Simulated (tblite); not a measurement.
## Geometry relaxation, with input and output: C₃H₈N₃ (charge +1) (part 1 of 2)

C₃H₈N₃ (tetrahydro-1,3,5-triazinium), charge +1, computed with GFN2-xTB geometry optimisation, gas phase (tblite 0.8.0).

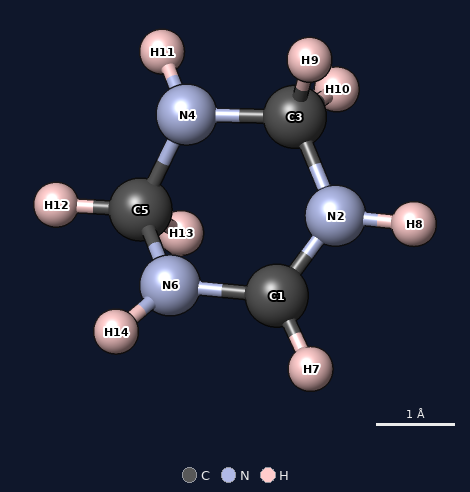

The starting structure (ball-and-stick view, seen at a tilt; atoms are numbered from 1 in the order of the input).

## Results in brief

| quantity | value |
| --- | --- |
| outcome | converged |
| total energy | −513.1040 eV |
| hardware | 1 CPU thread, shared host |
| peak memory | 0.18 GiB |

## Input
```
{"job": {"kind": "relax", "xc": "GFN2-xTB", "basis": "xTB"}, "charge": 1, "multiplicity": 1}
C      0.006800     1.495200    -0.115300
N     -1.113000     0.841000    -0.072100
C     -1.170000    -0.589200     0.215700
N      0.087500    -1.201200     0.460700
C      1.204100    -0.637500    -0.228100
N      1.204400     0.775900     0.110300
H      0.003900     2.579200    -0.329800
H     -1.990700     1.386000    -0.227900
H     -1.745300    -0.694500     1.180600
H     -1.722500    -1.147600    -0.590500
H      0.065200    -2.258100     0.376600
H      2.163900    -1.133600    -0.000300
H      0.959400    -0.681000    -1.310600
H      2.045600     1.264900     0.508300
```

The first line tells a small driver script what to run in tblite; the rest is the geometry in Å.

Launch command:
```bash
OMP_NUM_THREADS=1 python <driver script> task.json out
```

## Output
```
step      E/eV     max force
  0    -512.23162    3.711
  1    -512.56403    1.691
  2    -512.65421    0.792
  3    -512.75334    0.678
  4    -512.79404    0.604
  5    -512.81626    0.440
  6    -512.83370    0.387
  7    -512.85701    0.495
  8    -512.87862    0.427
  9    -512.89730    0.346
 10    -512.91283    0.329
 11    -512.92796    0.297
 12    -512.94458    0.343
 13    -512.95743    0.299
 14    -512.96486    0.307
 15    -512.97114    0.269
 16    -512.97768    0.226
 17    -512.98396    0.225
 18    -512.98970    0.236
 19    -512.99577    0.301
 20    -513.00397    0.350
 21    -513.01608    0.416
 22    -513.03234    0.511
 23    -513.05026    0.492
 24    -513.06552    0.299
 25    -513.07643    0.332
 26    -513.08273    0.333
 27    -513.08857    0.157
 28    -513.09194    0.115
 29    -513.09399    0.105
 30    -513.09626    0.119
 31    -513.09761    0.090
 32    -513.09832    0.075
 33    -513.09887    0.069
 34    -513.09930    0.057
 35    -513.09968    0.053
 36    -513.10004    0.050
 37    -513.10040    0.059
 38    -513.10074    0.057
 39    -513.10112    0.050
 40    -513.10158    0.053
 41    -513.10207    0.056
 42    -513.10245    0.045
 43    -513.10268    0.039
 44    -513.10286    0.037
 45    -513.10307    0.037
 46    -513.10329    0.042
 47    -513.10347    0.038
 48    -513.10361    0.028
 49    -513.10372    0.027
 50    -513.10381    0.026
 51    -513.10387    0.018
 52    -513.10390    0.014
 53    -513.10393    0.013
 54    -513.10395    0.012
 55    -513.10396    0.007
```

## Trajectory as extended XYZ (Å, eV, eV/Å), 34 of the 56 frames kept, from step=0 to step=55
```
14
Properties=species:S:1:pos:R:3:forces:R:3 step=0 energy=-512.23162
C     0.0068    1.4952   -0.1153    3.3290  -1.3630   0.9130
N    -1.1130    0.8410   -0.0721   -0.6400  -0.0070  -0.5830
C    -1.1700   -0.5892    0.2157   -1.4380  -0.2970   0.2620
N     0.0875   -1.2012    0.4607    0.7210  -2.1710   1.0320
C     1.2041   -0.6375   -0.2281   -0.4640   0.5140  -0.6100
N     1.2044    0.7759    0.1103   -1.4150   2.8790  -0.3400
H     0.0039    2.5792   -0.3298    0.2450  -0.7280   0.4840
H    -1.9907    1.3860   -0.2279    0.7610  -0.9240   0.1290
H    -1.7453   -0.6945    1.1806    0.1270   0.0450  -0.7540
H    -1.7225   -1.1476   -0.5905   -0.0050   0.7230   0.3100
H     0.0652   -2.2581    0.3766   -0.1550   1.6960   0.1830
H     2.1639   -1.1336   -0.0003   -0.5690   0.3200   0.0320
H     0.9594   -0.6810   -1.3106    0.7240  -0.0310  -0.1560
H     2.0456    1.2649    0.5083   -1.2190  -0.6560  -0.9020
14
Properties=species:S:1:pos:R:3:forces:R:3 step=2 energy=-512.65421
C     0.0510    1.4716   -0.0948   -0.1610   0.3090   0.2620
N    -1.1002    0.8395   -0.0863    0.1130  -0.5010  -0.2310
C    -1.1968   -0.5983    0.2224    0.3920   0.0030   0.0380
N     0.1013   -1.2277    0.4853   -0.1910   0.6100   0.3960
C     1.1886   -0.6230   -0.2365   -0.2800   0.3040   0.1030
N     1.1834    0.8235    0.0995    0.0440  -0.5330  -0.4560
H     0.0127    2.5545   -0.3134    0.2640  -0.5380   0.5180
H    -1.9742    1.3641   -0.2258    0.5280  -0.5160   0.0120
H    -1.7454   -0.6942    1.1637   -0.2960  -0.0170  -0.0540
H    -1.7247   -1.1292   -0.5838   -0.1930   0.2920  -0.0350
H     0.0610   -2.2305    0.3798   -0.0440  -0.0300   0.0260
H     2.1468   -1.1217    0.0003   -0.4790   0.4440   0.0240
H     0.9794   -0.6804   -1.3166    0.4130   0.0830  -0.1970
H     2.0166    1.2514    0.4840   -0.1080   0.0890  -0.4050
14
Properties=species:S:1:pos:R:3:forces:R:3 step=3 energy=-512.75334
C     0.0519    1.4729   -0.0794    0.0110  -0.3370   0.1770
N    -1.0801    0.8250   -0.0988   -0.4830  -0.4680  -0.0820
C    -1.1953   -0.6031    0.2265    0.4520   0.1770  -0.0460
N     0.1010   -1.2130    0.5067   -0.2870   0.0000   0.1040
C     1.1726   -0.6077   -0.2350    0.0020  -0.0570  -0.1010
N     1.1806    0.8218    0.0818    0.0150  -0.4350  -0.3790
H     0.0247    2.5265   -0.2907    0.1550   0.3770   0.3700
H    -1.9538    1.3410   -0.2250    0.3050  -0.3450  -0.0320
H    -1.7545   -0.6949    1.1552   -0.3700   0.0200   0.1230
H    -1.7316   -1.1130   -0.5820   -0.1440   0.0980  -0.1340
H     0.0578   -2.2244    0.3815    0.0410   0.3300   0.1170
H     2.1251   -1.1031    0.0011   -0.2530   0.3330   0.1110
H     1.0001   -0.6774   -1.3254    0.1660   0.0360  -0.0490
H     2.0009    1.2487    0.4615    0.3880   0.2730  -0.1790
14
Properties=species:S:1:pos:R:3:forces:R:3 step=5 energy=-512.81626
C     0.0502    1.4590   -0.0615    0.0900  -0.1010  -0.0570
N    -1.0737    0.7981   -0.1111   -0.0010   0.0470   0.0490
C    -1.1878   -0.6049    0.2298   -0.2400  -0.1430   0.0210
N     0.0943   -1.2013    0.5246   -0.0060   0.0020  -0.1590
C     1.1589   -0.6027   -0.2397    0.0760  -0.1810  -0.1110
N     1.1849    0.8121    0.0560    0.0310   0.1150  -0.0830
H     0.0403    2.5205   -0.2550    0.0210   0.2180   0.3820
H    -1.9327    1.3114   -0.2270   -0.2330  -0.0340  -0.0890
H    -1.7759   -0.6940    1.1505   -0.2010   0.0380  -0.0030
H    -1.7412   -1.0962   -0.5849   -0.0060  -0.0630  -0.0730
H     0.0568   -2.2064    0.3888    0.0420   0.0750   0.1600
H     2.1016   -1.0766    0.0083    0.1850  -0.0110   0.2000
H     1.0217   -0.6751   -1.3340   -0.0730  -0.1000  -0.0390
H     2.0019    1.2556    0.4331    0.3150   0.1370  -0.1970
14
Properties=species:S:1:pos:R:3:forces:R:3 step=7 energy=-512.85701
C     0.0530    1.4490   -0.0550    0.0570   0.1520  -0.0650
N    -1.0742    0.7833   -0.1151    0.2920   0.3850   0.1060
C    -1.1990   -0.6150    0.2324   -0.2140   0.0110  -0.0820
N     0.0882   -1.1909    0.5239    0.0470   0.0710  -0.0850
C     1.1564   -0.6118   -0.2504    0.1520   0.1990   0.0820
N     1.1983    0.8115    0.0335   -0.1250   0.2190   0.0340
H     0.0522    2.5313   -0.1983   -0.0800  -0.2170   0.3270
H    -1.9356    1.2881   -0.2355   -0.2460   0.0920  -0.0680
H    -1.8071   -0.6906    1.1475   -0.0180  -0.0230  -0.1060
H    -1.7489   -1.0913   -0.5936   -0.0050  -0.1820  -0.0430
H     0.0598   -2.1913    0.4071    0.0330  -0.2420   0.1610
H     2.1007   -1.0601    0.0293    0.1880  -0.1980   0.1040
H     1.0303   -0.6824   -1.3435   -0.0770  -0.1900  -0.0600
H     2.0252    1.2698    0.3954   -0.0050  -0.0770  -0.3060
14
Properties=species:S:1:pos:R:3:forces:R:3 step=8 energy=-512.87862
C     0.0577    1.4468   -0.0534   -0.1450   0.2620   0.0050
N    -1.0730    0.7825   -0.1141    0.1580   0.3840   0.1000
C    -1.2095   -0.6196    0.2315   -0.0160   0.1580  -0.1610
N     0.0849   -1.1842    0.5201    0.0420  -0.0180  -0.0170
C     1.1600   -0.6139   -0.2553    0.1090   0.2780   0.1270
N     1.2037    0.8152    0.0212    0.0310   0.0890   0.0770
H     0.0570    2.5357   -0.1569   -0.1070  -0.2940   0.2400
H    -1.9434    1.2768   -0.2424   -0.0640   0.1110  -0.0290
H    -1.8267   -0.6889    1.1442    0.0880  -0.0500  -0.1710
H    -1.7535   -1.0938   -0.6005    0.0010  -0.1730  -0.0150
H     0.0628   -2.1875    0.4223    0.0350  -0.1990   0.1590
H     2.1055   -1.0554    0.0448    0.0570  -0.1940   0.0080
H     1.0324   -0.6915   -1.3501   -0.0080  -0.1940   0.0250
H     2.0414    1.2774    0.3665   -0.1800  -0.1590  -0.3480
14
Properties=species:S:1:pos:R:3:forces:R:3 step=10 energy=-512.91283
C     0.0612    1.4524   -0.0483   -0.1480   0.0120   0.1520
N    -1.0722    0.7954   -0.1073   -0.1590   0.0030   0.0410
C    -1.2211   -0.6170    0.2207    0.2540   0.1330  -0.1620
N     0.0811   -1.1767    0.5130    0.0100  -0.0280   0.0550
C     1.1702   -0.6080   -0.2573   -0.0590  -0.0160   0.0750
N     1.2088    0.8232    0.0051   -0.0980  -0.1370   0.0090
H     0.0581    2.5341   -0.0838   -0.0960   0.0480   0.0710
H    -1.9559    1.2671   -0.2537    0.1310   0.1910   0.0380
H    -1.8503   -0.6888    1.1291    0.2060  -0.0430  -0.2300
H    -1.7595   -1.1051   -0.6114    0.0710  -0.0080   0.0110
H     0.0695   -2.1880    0.4538    0.0230   0.0580   0.1030
H     2.1131   -1.0570    0.0670   -0.1510  -0.0520  -0.1140
H     1.0364   -0.7150   -1.3551    0.1190  -0.1080   0.1920
H     2.0599    1.2830    0.3061   -0.1020  -0.0540  -0.2410
14
Properties=species:S:1:pos:R:3:forces:R:3 step=12 energy=-512.94458
C     0.0564    1.4578   -0.0308   -0.0610  -0.0920   0.1240
N    -1.0776    0.8085   -0.0985   -0.1980  -0.2080  -0.0590
C    -1.2165   -0.6080    0.1989    0.0880  -0.1430  -0.0130
N     0.0800   -1.1688    0.5123   -0.0040  -0.0050   0.0940
C     1.1738   -0.6041   -0.2529   -0.1340  -0.3140  -0.0340
N     1.2008    0.8243   -0.0093   -0.0330  -0.1350   0.0230
H     0.0516    2.5336   -0.0074   -0.0500   0.2510  -0.0290
H    -1.9595    1.2745   -0.2610    0.0740   0.2320   0.1010
H    -1.8552   -0.6924    1.0951    0.1400  -0.0360  -0.0670
H    -1.7584   -1.1151   -0.6211    0.1720   0.1270  -0.1070
H     0.0771   -2.1848    0.4918   -0.0190   0.2340   0.0390
H     2.1087   -1.0628    0.0792   -0.0800   0.0470  -0.0570
H     1.0506   -0.7463   -1.3459    0.1020  -0.0220   0.0950
H     2.0675    1.2832    0.2276    0.0040   0.0640  -0.1110
14
Properties=species:S:1:pos:R:3:forces:R:3 step=13 energy=-512.95743
C     0.0518    1.4589   -0.0187    0.0120  -0.0820   0.0630
N    -1.0824    0.8103   -0.0961   -0.0740  -0.1310  -0.0800
C    -1.2119   -0.6070    0.1880   -0.0480  -0.1810   0.0470
N     0.0797   -1.1644    0.5154   -0.0100   0.0420   0.0890
C     1.1716   -0.6083   -0.2508   -0.0840  -0.2370  -0.0410
N     1.1954    0.8217   -0.0155   -0.0250  -0.0500   0.0410
H     0.0473    2.5368    0.0279   -0.0320   0.1430  -0.0640
H    -1.9587    1.2838   -0.2617    0.0120   0.1980   0.1310
H    -1.8532   -0.6953    1.0765    0.0400  -0.0600   0.0680
H    -1.7536   -1.1163   -0.6281    0.1900   0.1160  -0.2000
H     0.0800   -2.1785    0.5106   -0.0420   0.1540   0.0320
H     2.1036   -1.0644    0.0829    0.0250   0.0340   0.0130
H     1.0607   -0.7617   -1.3394    0.0370  -0.0160  -0.0330
H     2.0690    1.2838    0.1868   -0.0020   0.0690  -0.0660
14
Properties=species:S:1:pos:R:3:forces:R:3 step=15 energy=-512.97114
C     0.0466    1.4572   -0.0055    0.0120  -0.0090  -0.0390
N    -1.0886    0.8080   -0.0979    0.0680   0.0680  -0.0210
C    -1.2091   -0.6124    0.1804   -0.1260   0.0100   0.0340
N     0.0792   -1.1583    0.5237   -0.0120   0.0480   0.0390
C     1.1663   -0.6197   -0.2494    0.0610   0.0740  -0.0100
N     1.1887    0.8160   -0.0171    0.0200   0.0230   0.0200
H     0.0409    2.5427    0.0499   -0.0070  -0.1260  -0.0750
H    -1.9558    1.3036   -0.2534   -0.0040   0.0570   0.1580
H    -1.8478   -0.7024    1.0651   -0.1030  -0.1050   0.1310
H    -1.7384   -1.1120   -0.6456    0.1450   0.0270  -0.2250
H     0.0797   -2.1681    0.5278   -0.0540  -0.0490   0.0690
H     2.1004   -1.0656    0.0852    0.0870  -0.0100   0.0730
H     1.0706   -0.7758   -1.3358   -0.0520  -0.0320  -0.1170
H     2.0667    1.2862    0.1503   -0.0360   0.0240  -0.0370
14
Properties=species:S:1:pos:R:3:forces:R:3 step=17 energy=-512.98396
C     0.0434    1.4536    0.0024    0.0250   0.0130  -0.1040
N    -1.0937    0.8087   -0.1004    0.0390   0.0940   0.1140
C    -1.2145   -0.6167    0.1765   -0.0050   0.1360  -0.0340
N     0.0774   -1.1509    0.5332   -0.0120   0.0030  -0.0620
C     1.1660   -0.6278   -0.2496    0.0740   0.1760   0.0220
N     1.1846    0.8111   -0.0163    0.0500   0.0520  -0.0590
H     0.0343    2.5418    0.0586    0.0330  -0.2120  -0.0670
H    -1.9532    1.3277   -0.2317    0.0040  -0.0750   0.1590
H    -1.8499   -0.7173    1.0654   -0.1350  -0.1030  -0.0690
H    -1.7116   -1.1049   -0.6787    0.0740   0.0060  -0.0390
H     0.0747   -2.1604    0.5475   -0.0440  -0.0770   0.0890
H     2.1041   -1.0672    0.0919   -0.0070   0.0060   0.0390
H     1.0744   -0.7896   -1.3397   -0.0650  -0.0130   0.0220
H     2.0632    1.2914    0.1189   -0.0310  -0.0070  -0.0120
14
Properties=species:S:1:pos:R:3:forces:R:3 step=18 energy=-512.98970
C     0.0430    1.4518    0.0041    0.0310  -0.0070  -0.1030
N    -1.0955    0.8112   -0.0986   -0.0070   0.0320   0.1640
C    -1.2181   -0.6159    0.1733    0.0700   0.0920  -0.0500
N     0.0760   -1.1468    0.5360   -0.0100  -0.0160  -0.0840
C     1.1679   -0.6281   -0.2496    0.0210   0.0920   0.0280
N     1.1841    0.8104   -0.0186    0.0540   0.0320  -0.0950
H     0.0321    2.5369    0.0656    0.0530  -0.1200  -0.0720
H    -1.9525    1.3371   -0.2177   -0.0120  -0.0920   0.1530
H    -1.8558   -0.7271    1.0628   -0.1080  -0.0800  -0.1940
H    -1.6967   -1.1015   -0.6966    0.0420   0.0290   0.0570
H     0.0715   -2.1576    0.5613   -0.0320  -0.0060   0.0750
H     2.1059   -1.0674    0.0975   -0.0570   0.0290   0.0090
H     1.0752   -0.7978   -1.3412   -0.0450   0.0130   0.1040
H     2.0622    1.2945    0.0996   -0.0010   0.0030   0.0060
14
Properties=species:S:1:pos:R:3:forces:R:3 step=20 energy=-513.00397
C     0.0442    1.4463    0.0042    0.0420  -0.0350  -0.0350
N    -1.0993    0.8180   -0.0829   -0.0860  -0.1010   0.1870
C    -1.2223   -0.6113    0.1615    0.1300  -0.1100  -0.0340
N     0.0720   -1.1364    0.5385    0.0050  -0.0240  -0.0010
C     1.1718   -0.6255   -0.2481   -0.0910  -0.1790   0.0170
N     1.1860    0.8111   -0.0337    0.0160  -0.0260  -0.1240
H     0.0316    2.5206    0.0874    0.0790   0.2080  -0.1000
H    -1.9529    1.3518   -0.1757   -0.0560  -0.0660   0.1400
H    -1.8786   -0.7549    1.0385   -0.0230  -0.0200  -0.3490
H    -1.6606   -1.0909   -0.7353   -0.0340   0.0710   0.1280
H     0.0630   -2.1485    0.6021    0.0140   0.1520   0.0080
H     2.1056   -1.0647    0.1134   -0.0760   0.0480  -0.0270
H     1.0767   -0.8188   -1.3377    0.0100   0.0510   0.1530
H     2.0621    1.3030    0.0455    0.0700   0.0300   0.0380
14
Properties=species:S:1:pos:R:3:forces:R:3 step=22 energy=-513.03234
C     0.0473    1.4355    0.0003   -0.0170   0.0620   0.1060
N    -1.1078    0.8263   -0.0344   -0.0380  -0.1050   0.0990
C    -1.2197   -0.6096    0.1356    0.0040  -0.2370   0.0000
N     0.0653   -1.1170    0.5465    0.0130  -0.0050   0.2090
C     1.1720   -0.6297   -0.2414   -0.1050  -0.2840   0.0130
N     1.1910    0.8105   -0.0736   -0.0960  -0.0410  -0.0870
H     0.0383    2.5002    0.1130    0.0910   0.4830  -0.1410
H    -1.9569    1.3733   -0.0761   -0.0460  -0.0730   0.1230
H    -1.9252   -0.8136    0.9595    0.0440   0.0290  -0.3010
H    -1.5920   -1.0632   -0.8010   -0.1110   0.0710   0.0170
H     0.0466   -2.1215    0.6811    0.1160   0.1700  -0.0670
H     2.0983   -1.0564    0.1411    0.0490  -0.0260  -0.0010
H     1.0799   -0.8545   -1.3194    0.0470  -0.0050  -0.0200
H     2.0621    1.3192   -0.0534    0.0500  -0.0380   0.0510
14
Properties=species:S:1:pos:R:3:forces:R:3 step=23 energy=-513.05026
C     0.0481    1.4313   -0.0025   -0.0750   0.1170   0.1620
N    -1.1128    0.8292    0.0001    0.0390  -0.0290   0.0190
C    -1.2153   -0.6128    0.1204   -0.0770  -0.1400   0.0090
N     0.0621   -1.1066    0.5572   -0.0080   0.0640   0.2280
C     1.1688   -0.6372   -0.2353   -0.0400  -0.1550   0.0180
N     1.1917    0.8086   -0.0986   -0.2040  -0.0410  -0.0410
H     0.0453    2.4967    0.1100    0.0760   0.4650  -0.1400
H    -1.9588    1.3849   -0.0064    0.0010  -0.1230   0.1010
H    -1.9504   -0.8508    0.9025    0.0180   0.0280  -0.1720
H    -1.5510   -1.0427   -0.8386   -0.1000   0.0590  -0.0720
H     0.0380   -2.1023    0.7237    0.1700   0.0180  -0.0540
H     2.0938   -1.0524    0.1543    0.1320  -0.0810   0.0400
H     1.0810   -0.8728   -1.3068    0.0330  -0.0860  -0.1410
H     2.0589    1.3263   -0.1021    0.0340  -0.0950   0.0430
14
Properties=species:S:1:pos:R:3:forces:R:3 step=25 energy=-513.07643
C     0.0444    1.4354   -0.0029   -0.0930   0.1460   0.1190
N    -1.1170    0.8316    0.0499    0.0940   0.1300  -0.0920
C    -1.2079   -0.6201    0.1026   -0.0240   0.1580  -0.0070
N     0.0584   -1.0941    0.5823   -0.0090   0.1240   0.0190
C     1.1619   -0.6518   -0.2241    0.0760   0.1490  -0.0080
N     1.1821    0.8047   -0.1290   -0.2350  -0.0560   0.0380
H     0.0594    2.5136    0.0668   -0.0040   0.1200  -0.0570
H    -1.9588    1.3921    0.0993    0.0010  -0.1580   0.0460
H    -1.9777   -0.9004    0.8180   -0.1560  -0.0160   0.1370
H    -1.5003   -1.0088   -0.8855    0.0070   0.0440  -0.1660
H     0.0348   -2.0800    0.7670    0.1770  -0.2790   0.0370
H     2.0932   -1.0527    0.1665    0.1040  -0.0630   0.0690
H     1.0793   -0.8944   -1.2938   -0.0140  -0.1890  -0.1320
H     2.0473    1.3244   -0.1392    0.0760  -0.1110  -0.0030
14
Properties=species:S:1:pos:R:3:forces:R:3 step=27 energy=-513.08857
C     0.0401    1.4462    0.0041    0.0270   0.0850  -0.0010
N    -1.1168    0.8365    0.0600    0.0290   0.0410  -0.0720
C    -1.2078   -0.6180    0.0969    0.0450   0.1080   0.0150
N     0.0569   -1.0901    0.5912    0.0210  -0.1070  -0.0810
C     1.1627   -0.6539   -0.2217    0.0060   0.0930  -0.0250
N     1.1710    0.8040   -0.1357    0.0640   0.0550   0.0290
H     0.0636    2.5313    0.0521   -0.0350  -0.0990   0.0000
H    -1.9604    1.3854    0.1293   -0.1160  -0.0420   0.0370
H    -1.9895   -0.9120    0.7962   -0.1010   0.0270   0.1170
H    -1.4883   -0.9968   -0.9023    0.0670   0.0830  -0.0720
H     0.0452   -2.0814    0.7785    0.1030  -0.0510  -0.0040
H     2.0988   -1.0566    0.1727   -0.0650   0.0600   0.0050
H     1.0786   -0.9101   -1.2950    0.0050  -0.1220   0.0630
H     2.0452    1.3149   -0.1484   -0.0500  -0.1300  -0.0110
14
Properties=species:S:1:pos:R:3:forces:R:3 step=28 energy=-513.09194
C     0.0407    1.4497    0.0044   -0.0170  -0.0460  -0.0260
N    -1.1156    0.8384    0.0581   -0.0280   0.0600  -0.0270
C    -1.2079   -0.6149    0.0979    0.0050  -0.0370   0.0250
N     0.0572   -1.0929    0.5901    0.0210  -0.0090  -0.0890
C     1.1636   -0.6511   -0.2224   -0.0460  -0.0010   0.0030
N     1.1703    0.8058   -0.1344   -0.0390  -0.0640   0.0120
H     0.0633    2.5313    0.0460   -0.0290   0.0180   0.0210
H    -1.9629    1.3825    0.1332   -0.0660  -0.0400   0.0240
H    -1.9930   -0.9120    0.7996    0.0100   0.0780   0.0070
H    -1.4855   -0.9930   -0.9055    0.0570   0.0990   0.0100
H     0.0494   -2.0841    0.7774    0.0780  -0.0450  -0.0200
H     2.0990   -1.0560    0.1732   -0.0740   0.0800  -0.0060
H     1.0775   -0.9139   -1.2950    0.0210  -0.0750   0.0840
H     2.0432    1.3098   -0.1448    0.1060  -0.0170  -0.0170
```

Run time: the GFN2-xTB geometry optimisation behind this (14 atoms in its input) took 0.23 s (wall time) on one thread of Arm Neoverse V1. The machine was shared, so the time is rough.
